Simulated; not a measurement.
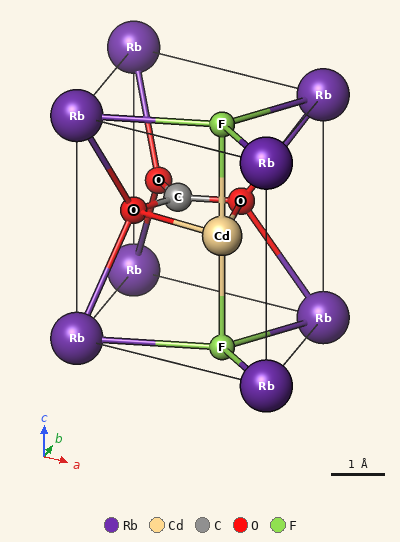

Figure 1. The input geometry (ball-and-stick view of the cell of the calculation, seen slightly off an axis).

Single-point calculation of RbCdCO₃F

RbCdCO₃F (7 atoms in the cell), computed with DFT, PBE, plane waves, PAW, no spin polarisation.

The structure was built on a prototype by a generator; it need not be a known phase. The geometry comes from this level: r2SCAN (a point of a series of volumes). Figures and captions count atoms from 1; the log counts them from 0 in places.

## Input file
```yaml
crystal:
  lattice:
    - [4.944863681, 0.0, 0.0]
    - [-2.4724318405, 4.282377566, 0.0]
    - [0.0, 0.0, 4.437861271]
  atoms:
    - { symbol: Rb, position: [0.0, 0.0, 0.0] }
    - { symbol: Cd, position: [0.6666666667, 0.3333333333, 0.5] }
    - { symbol: C, position: [0.3333333333, 0.6666666667, 0.5] }
    - { symbol: O, position: [0.1877270724, 0.3754541449, 0.5] }
    - { symbol: O, position: [0.1877270724, 0.8122729276, 0.5] }
    - { symbol: O, position: [0.6245458551, 0.8122729276, 0.5] }
    - { symbol: F, position: [0.6666666667, 0.3333333333, 0.0] }
kpoints:
  mp_grid: { grid: [3, 3, 3] }
hamiltonian:
  xc: pbe
scf:
  occupations: { method: fermi_dirac, width: 0.02 }
  n_extra_bands: 5
output:
  forces: true
  stress: true
  eigenvalues: true
basis:
  ecutwfc: 260
```

Machine: 2 threads of Arm Neoverse V1, 24 GiB of memory available, shared host.

Launched with:
```bash
dft run input.yaml --threads 2 --pin off --max-ram 3686MiB --backend cpu --events-out ev --progress --plain --runs-dir out
```

## What the program printed
```
Warning: basis.ecutwfc = 260 eV is below the records' recommended 420 eV, and the density's cutoff is lower with it unless basis.ecutrho_ratio is high enough to keep the records' density cutoff: compare with a run at a higher cutoff
scf.n_extra_bands = 5 over 29 filled bands (N_el = 58.0): the run solves 34 bands
Engine: dft, aarch64-unknown-linux-gnu
Pseudopotentials: kind: paw
Pseudopotential: Rb, paw, valence charge 9, recommended cutoff 420 eV (normal), Rb.paw
Pseudopotential: Cd, paw, valence charge 20, recommended cutoff 420 eV (normal), Cd.paw
Pseudopotential: C, paw, valence charge 4, recommended cutoff 420 eV (normal), C.paw
Pseudopotential: O, paw, valence charge 6, recommended cutoff 420 eV (normal), O.paw
Pseudopotential: F, paw, valence charge 7, recommended cutoff 420 eV (normal), F.paw
Functional definition: PBE
  parameter kappa = 0.804
  parameter beta = 0.06672455060314922
  exchange = pbe_x(kappa = kappa, mu = beta*pi^2/3)
  correlation = pbe_c(beta = beta)
Crystal: 7 atoms, lattice volume = 93.975 Å³
Basis set: ecut = 260 eV, 887 PW (Γ), exchange–correlation on 54×54×48 points (8 copies of the dense FFT grid, shifted against one another)
Bands: 34, of which v1, the nominal top of the filled ones, is band 29 counted from 1 (28 counted from 0)
Symmetry: 12 space group operations
Space group: P-6m2 (ITA 187), of the structure as read, at distance tolerance 4.5e-5 Å
k-points: 6 of 27 (time reversal used)
Non-local potential: Rb, projectors of the file, l = 0: 3, l = 1: 2, l = 2: 2
Non-local potential: Cd, projectors of the file, l = 0: 3, l = 1: 2, l = 2: 2, l = 3: 1
Non-local potential: C, projectors of the file, l = 0: 2, l = 1: 2, l = 2: 1
Non-local potential: O, projectors of the file, l = 0: 2, l = 1: 2, l = 2: 1
Non-local potential: F, projectors of the file, l = 0: 2, l = 1: 2, l = 2: 1
PAW form: soft (Blöchl's): semilocal exchange-correlation on the pseudo side does not see the compensation charge
PAW one-centre angular grid: Rb, 110 points (default); XC on 64 Gauss nodes
PAW one-centre angular grid: Cd, 590 points (default); XC on 64 Gauss nodes
PAW one-centre angular grid: C, 110 points (default); XC on 64 Gauss nodes
PAW one-centre angular grid: O, 110 points (default); XC on 64 Gauss nodes
PAW one-centre angular grid: F, 110 points (default); XC on 64 Gauss nodes
Initial density: superposition of atomic densities (neutral atoms: chi_scale 0, normalization atom), corrected by the library's trained network
Initial wavefunctions: pseudopotential atomic-orbital guess
Functional: x = pbe(κ = 0.804, μ = 0.2195149727645171), c = pbe(β = 0.06672455060314922)
SCF iter   1: F=—  HF=-14276.867601 eV  |F-HF|=—  |Δ(HF+E_count)|=         —  Δρ=4.96e-2  dr2=6.66e-1  ethr=1.77e-3  ⟨swp⟩=6.3  Hψ=816  notcnv=0
preconditioner: auto → Resta (q_TF=auto, 2.517 Å⁻¹)  ε∞=4.1  [insulator: Δε(μ)=1.890 eV  Ē_g=15.425 eV  σ=0.020 eV  W_gap=1.00  n_scr=20 (ndim 8)  ℏωp=27.1 eV  f_vac=0.105  D(μ)=0.00/eV (n_scr^D=0)  ε∞_Penn≈4.1]
SCF iter   2: F=—  HF=-14276.680140 eV  |F-HF|=—  |Δ(HF+E_count)|=   1.87e-1  Δρ=1.68e-2  dr2=6.74e-2  ethr=1.15e-3  ⟨swp⟩=2.0  Hψ=414  notcnv=0  defer=6
SCF iter   3: F=—  HF=-14276.686500 eV  |F-HF|=—  |Δ(HF+E_count)|=   6.36e-3  Δρ=8.12e-3  dr2=1.33e-2  ethr=1.16e-4  ⟨swp⟩=2.0  Hψ=266  notcnv=0  defer=6
SCF iter   4: F=—  HF=-14276.690236 eV  |F-HF|=—  |Δ(HF+E_count)|=   3.74e-3  Δρ=1.35e-3  dr2=9.86e-4  ethr=2.30e-5  ⟨swp⟩=2.0  Hψ=326  notcnv=0  defer=6
SCF iter   5: F=—  HF=-14276.690076 eV  |F-HF|=—  |Δ(HF+E_count)|=   1.60e-4  Δρ=3.04e-4  dr2=7.74e-5  ethr=1.70e-6  ⟨swp⟩=2.0  Hψ=329  notcnv=0  defer=6
SCF iter   6: F=—  HF=-14276.691599 eV  |F-HF|=—  |Δ(HF+E_count)|=   1.52e-3  Δρ=9.62e-5  dr2=9.65e-6  ethr=1.33e-7  ⟨swp⟩=2.0  Hψ=339  notcnv=0  defer=6
SCF iter   7: F=—  HF=-14276.691600 eV  |F-HF|=—  |Δ(HF+E_count)|=   1.14e-6  Δρ=2.75e-5  dr2=1.09e-6  ethr=1.66e-8  ⟨swp⟩=2.0  Hψ=311  notcnv=0  defer=6
SCF iter   8: F=-14276.691600 eV  HF=-14276.691600 eV  |F-HF|=1.53e-8  |Δ(HF+E_count)|=   3.88e-8  Δρ=9.23e-6  dr2=8.91e-8  ethr=1.72e-10  ⟨swp⟩=8.5  Hψ=1043  notcnv=0
SCF 1 converged in 8 iterations: F = -14276.691600 eV  dr2 = 8.91e-8
  greatest PAW one-centre occupation: 1.014 electrons in one spin orbital (limit 2), on the Cd atom at site 1 (counted from 0), in its partial waves of l = 2
SCF converged after 8 iterations
Free energy (F): -14276.691600 eV
Harris-Foulkes:  -14276.691600 eV  (|F-HF|=1.53e-8)
Internal energy: -14276.691600 eV  (E = F + TS)
E sigma→0 (E₀):  -14276.691600 eV
Fermi energy:    7.584106 eV
--- Per-component energies (eV) ---
  E_band       = -613.332909
  E_kinetic    = 1575.579593
  E_local      = -6359.958996  (includes V_loc(G=0)·N_el)
  E_nonlocal   = 419.628982
  E_hartree    = 2662.758320
  E_xc         = -669.374820
  E_vxc        = -819.437613  (∫ρ·V_xc dr)
  E_paw        = -7469.342313  (= ΣΔE_a)
  E_vpaw       = -754.699288  (= ΣTr[D̂ρ^β])
  E_aug_tail   = 0.049991  (compensation charges beyond the density's cutoff)
  E_ewald      = -4436.032357
  E_smearing   = -0.000000  (= −TS)
  E_closure    = 0.000000  (closes the sum)
  Σ components = -14276.691600   (vs F -14276.691600, Δ=0.00e0)
--- Forces (eV/Å), atoms counted from 1 ---
  atom   1  Rb     0.00000000     0.00000000     0.00000000
  atom   2  Cd     0.00000000     0.00000000     0.00000000
  atom   3  C      0.00000000     0.00000000     0.00000000
  atom   4  O      0.00000000    -2.88951009     0.00000000
  atom   5  O     -2.50238914     1.44475504     0.00000000
  atom   6  O      2.50238914     1.44475504     0.00000000
  atom   7  F      0.00000000    -0.00000000     0.00000000
  max |Σ_I F_I| component: 4.44e-16 eV/Å
--- Stress (GPa, compression-positive) ---
       17.660820       0.000000       0.000000
        0.000000      17.660820       0.000000
        0.000000       0.000000       7.364060
  P = ⅓ Tr σ = 14.2286 GPa (142.286 kbar)
--- Band table (eV; the first three rows and the last of 6) ---
  k-point 0: bands = ["-94.3892", "-55.3905", "-55.3889", "-55.3889", "-17.5357", "-16.2555", "-15.6219", "-12.7788", "-12.7788", "-1.9762", "-1.8730", "-1.8730", "-1.8494", "-0.0718", "-0.0718", "-0.0348", "-0.0348", "0.3917", "0.6998", "0.6998", "0.9073", "2.4288", "3.3024", "3.3024", "4.6877", "4.6877", "4.8187", "4.8187", "6.5156", "8.6317", "12.9942", "13.1486", "15.6886", "15.6886"]
  k-point 1: bands = ["-94.3911", "-55.3959", "-55.3959", "-55.3908", "-17.4715", "-16.3286", "-15.5797", "-12.7801", "-12.7801", "-3.0010", "-1.8240", "-1.8240", "-0.9685", "-0.2072", "-0.2015", "-0.2015", "-0.1248", "-0.1248", "0.5196", "0.5196", "0.5379", "3.2094", "3.5258", "3.5258", "4.4796", "4.4796", "5.0579", "5.0579", "6.4860", "10.0706", "12.5118", "13.2416", "15.9551", "15.9551"]
  k-point 2: bands = ["-94.3900", "-55.3934", "-55.3903", "-55.3896", "-17.4747", "-16.2682", "-15.6601", "-12.8453", "-12.7794", "-2.0269", "-1.8589", "-1.8511", "-1.1021", "-0.5408", "-0.4458", "-0.1744", "-0.0972", "0.1959", "0.7325", "1.0632", "1.1629", "2.3524", "3.3031", "3.3898", "3.6616", "4.4758", "4.8613", "5.1503", "6.4503", "10.3347", "12.9333", "13.0295", "16.0516", "16.3414"]
  k-point 5: bands = ["-94.3891", "-55.3898", "-55.3898", "-55.3878", "-17.4178", "-16.2654", "-15.6217", "-12.9007", "-12.7928", "-2.3076", "-2.1622", "-1.7106", "-0.8507", "-0.6712", "-0.6098", "-0.2184", "-0.2171", "-0.1161", "0.7846", "0.7993", "1.4209", "1.8835", "3.5550", "3.8357", "4.6636", "4.8057", "4.9448", "5.0392", "6.1335", "12.2354", "13.0072", "14.0310", "14.5015", "15.3012"]
```

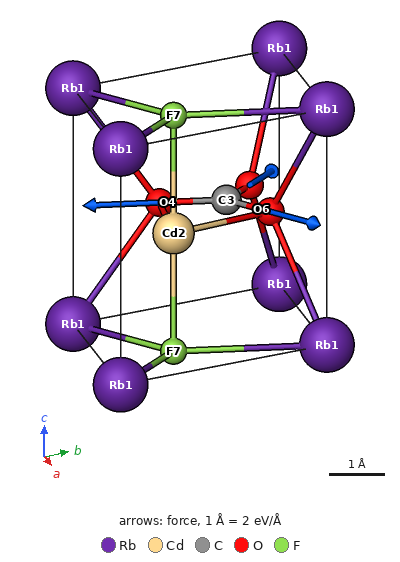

Figure 2. Forces on the atoms as blue arrows (ball-and-stick view of the cell of the calculation, seen slightly off an axis; atoms are numbered from 1 in the order of the input). The largest act on all 3 O atoms (2.89 eV/Å). The geometry is not a stationary point of this energy.

## Summary

- outcome: converged
- space group (tolerance 0.01 Å): P-6m2 (187)
- electrons treated: 58
- free energy: −14276.6916 eV
- Fermi energy: 7.584 eV
- gap on the k-point mesh: 2.12 eV
- pressure: 14.23 GPa
- largest force (length of the vector): 2.890 eV/Å
- wall time: 1 s (CPU time 1.8 s)
- peak memory: 0.3 GiB

## Remarks

The program warns: the cutoff is below the recommended one.
